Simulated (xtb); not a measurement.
**CH3Cl3Sn (methyltin trichloride): GFN2-xTB**

Aim: the vertical singlet–triplet gap of CH3Cl3Sn (methyltin trichloride) at GFN2-xTB, from 2 runs. 

The calculation is run with xtb 6.7.1.

2 further runs of the same task are left out: 2 that didn't finish.

### 1 The system as given

The species is CH3Cl3Sn (8 atoms), meant as a singlet with charge 0. As SMILES, `[CH3][Sn]([Cl])([Cl])[Cl]`. Geometry: optimised at GFN2-xTB.

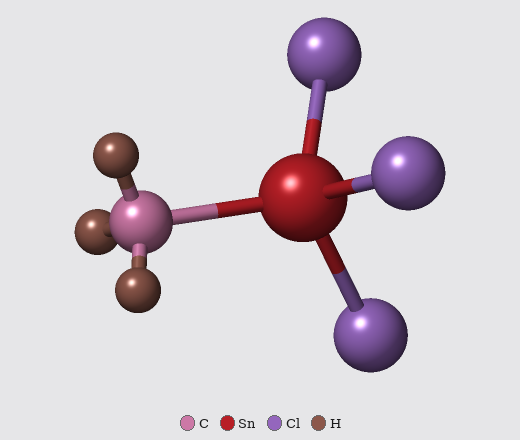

The structure, seen from a chosen angle (carbon pink, tin red, chlorine purple, hydrogen brown).

### 2 Energy and forces at GFN2-xTB

xtb.inp reads:

```
$chrg 0
$spin 0
$end
```

mol.xyz reads:

```xyz
8

C     -0.915293    -0.289356     0.889284
Sn     0.643025     0.183827    -0.616631
Cl     2.538465    -1.144109    -0.382992
Cl    -0.109274    -0.121922    -2.796935
Cl     1.365920     2.391623    -0.479560
H     -1.199885    -1.324325     0.748190
H     -0.480067    -0.129767     1.867639
H     -1.750790     0.376929     0.715404
```

Command:

```sh
$ xtb mol.xyz --json --input xtb.inp --grad | tee xtb.out
```

The program printed (excerpt; [...] marks lines left out):

```text
* xtb version 6.7.1
[...]
          :  # basis functions                  47          :
[...]
          :  # electrons                        32          :
[...]
          :  Hamiltonian                  GFN2-xTB          :
[...]
          :  net charge                          0          :
          :  unpaired electrons                  0          :
[...]
   *** convergence criteria satisfied after 15 iterations ***
[...]
         ::                     SUMMARY                     ::
         :::::::::::::::::::::::::::::::::::::::::::::::::::::
         :: total energy             -19.529783627144 Eh    ::
         :: gradient norm              0.000481162924 Eh/a0 ::
         :: HOMO-LUMO gap              3.041183492185 eV    ::
         ::.................................................::
         :: SCC energy               -19.590329906430 Eh    ::
         :: -> isotropic ES           -0.003783010834 Eh    ::
         :: -> anisotropic ES          0.000922349206 Eh    ::
         :: -> anisotropic XC          0.004307889221 Eh    ::
         :: -> dispersion             -0.007365454917 Eh    ::
         :: repulsion energy           0.060546279286 Eh    ::
         :: add. restraining           0.000000000000 Eh    ::
         :: total charge              -0.000000000000 e     ::
         :::::::::::::::::::::::::::::::::::::::::::::::::::::
[...]
        16        2.0000           -0.4388002             -11.9404 (HOMO)
        17                         -0.3270388              -8.8992 (LUMO)
[...]
     #   Z          covCN         q      C6AA      α(0)
     1   6          3.642    -0.138    23.547     6.976
     2  50          3.291     0.423   333.321    34.354
     3  17          0.808    -0.179   104.669    15.651
     4  17          0.808    -0.180   104.691    15.652
     5  17          0.808    -0.180   104.700    15.653
     6   1          0.926     0.085     1.932     2.173
     7   1          0.926     0.085     1.932     2.173
     8   1          0.926     0.085     1.930     2.173
[...]
     #   Z sym  total        # sym  WBO       # sym  WBO       # sym  WBO
 ---------------------------------------------------------------------------
     1   6      3.981 --     6      0.970     7      0.970     8      0.970
                             2      0.513     3      0.186     4      0.186
                             5      0.186
     2  50      3.137 --     3      0.856     4      0.856     5      0.856
                             1      0.513
     3  17      1.274 --     2      0.856     1      0.186     4      0.113
                             5      0.113
     4  17      1.273 --     2      0.856     1      0.186     3      0.113
                             5      0.113
     5  17      1.273 --     2      0.856     1      0.186     3      0.113
                             4      0.113
     6   1      0.993 --     1      0.970
     7   1      0.993 --     1      0.970
[...]
molecular dipole:
                 x           y           z       tot (Debye)
 q only:       -1.084      -0.335       1.052
   full:       -1.122      -0.347       1.090       4.073
molecular quadrupole (traceless):
[...]
          | TOTAL ENERGY              -19.529783627144 Eh   |
          | GRADIENT NORM               0.000481162924 Eh/α |
          | HOMO-LUMO GAP               3.041183492185 eV   |
           -------------------------------------------------
[...]
```

Standard error:

```text
normal termination of xtb
```

It took 0.03 s on 1 thread of Arm Neoverse V1, shared host.

### 3 The triplet: a single-point energy at GFN2-xTB

xcontrol reads:

```
$scc
   broydamp=0.8
$end
```

struc.xyz reads:

```xyz
8
start
C     -0.91529300    -0.28935600     0.88928400
Sn     0.64302500     0.18382700    -0.61663100
Cl     2.53846500    -1.14410900    -0.38299200
Cl    -0.10927400    -0.12192200    -2.79693500
Cl     1.36592000     2.39162300    -0.47956000
H     -1.19988500    -1.32432500     0.74819000
H     -0.48006700    -0.12976700     1.86763900
H     -1.75079000     0.37692900     0.71540400
```

Command:

```sh
$ xtb struc.xyz --iterations 30 --input xcontrol -c 0 --uhf 2 --json --scc --gfn2 --parallel 1 > xtb.out 2> xtb.err
```

The program printed (excerpt; [...] marks lines left out):

```text
* xtb version 6.7.1
[...]
          :  # basis functions                  47          :
[...]
          :  # electrons                        32          :
[...]
          :  Hamiltonian                  GFN2-xTB          :
[...]
          :  net charge                          0          :
          :  unpaired electrons                  2          :
[...]
   *** convergence criteria satisfied after 27 iterations ***
[...]
         ::                     SUMMARY                     ::
         :::::::::::::::::::::::::::::::::::::::::::::::::::::
         :: total energy             -19.417798221432 Eh    ::
         :: gradient norm              0.096291894093 Eh/a0 ::
         :: HOMO-LUMO gap              5.839636564226 eV    ::
         ::.................................................::
         :: SCC energy               -19.478344500718 Eh    ::
         :: -> isotropic ES           -0.010653532278 Eh    ::
         :: -> anisotropic ES          0.001529729971 Eh    ::
         :: -> anisotropic XC          0.003016428630 Eh    ::
         :: -> dispersion             -0.007424407224 Eh    ::
         :: repulsion energy           0.060546279286 Eh    ::
         :: add. restraining           0.000000000000 Eh    ::
         :: total charge               0.000000000000 e     ::
         :::::::::::::::::::::::::::::::::::::::::::::::::::::
[...]
        17        1.0000           -0.3279169              -8.9231 (HOMO)
        18                         -0.1133142              -3.0834 (LUMO)
[...]
     #   Z          covCN         q      C6AA      α(0)
     1   6          3.642    -0.163    24.059     7.052
     2  50          3.291     0.442   332.255    34.299
     3  17          0.808    -0.163   104.158    15.612
     4  17          0.808    -0.163   104.158    15.612
     5  17          0.808    -0.163   104.160    15.613
     6   1          0.926     0.070     2.084     2.257
     7   1          0.926     0.070     2.084     2.257
     8   1          0.926     0.070     2.083     2.257
[...]
          | TOTAL ENERGY              -19.417798221432 Eh   |
          | GRADIENT NORM               0.096291894093 Eh/α |
          | HOMO-LUMO GAP               5.839636564226 eV   |
           -------------------------------------------------
[...]
```

Standard error:

```text
normal termination of xtb
```

Wall time 0.038 s (1 thread of Arm Neoverse V1, shared host).

### 4 Results

At GFN2-xTB:

| quantity | value |
| --- | --- |
| singlet: total energy | -19.52978 Eh |
| singlet: dipole moment | 4.07 D |
| singlet: HOMO energy | -11.94 eV |
| singlet: LUMO energy | -8.90 eV |
| singlet: HOMO–LUMO gap | 3.04 eV |
| singlet: dispersion energy | -19.34 kJ/mol |
| singlet: largest force on an atom | 0.019 eV/Å |
| singlet: mean polarisability (D4 model) | 94.8 bohr³ |
| triplet: total energy | -19.41780 Eh |
| triplet: dipole moment | 3.89 D |
| triplet: HOMO energy (partly filled) | -8.92 eV |
| triplet: LUMO energy | -3.08 eV |
| triplet: dispersion energy | -19.49 kJ/mol |
| triplet: mean polarisability (D4 model) | 95.0 bohr³ |
| vertical energy of the triplet above the singlet | 3.047 eV |

What this shows: The method runs without spin polarisation, so open shells lack the exchange term that lowers high spin: such gaps come out too high and can have the wrong sign. At this shape the triplet lies 3.05 eV (70 kcal/mol) above the singlet. Mulliken charges (triplet) run from -0.16 on Cl5 to +0.44 on Sn2.
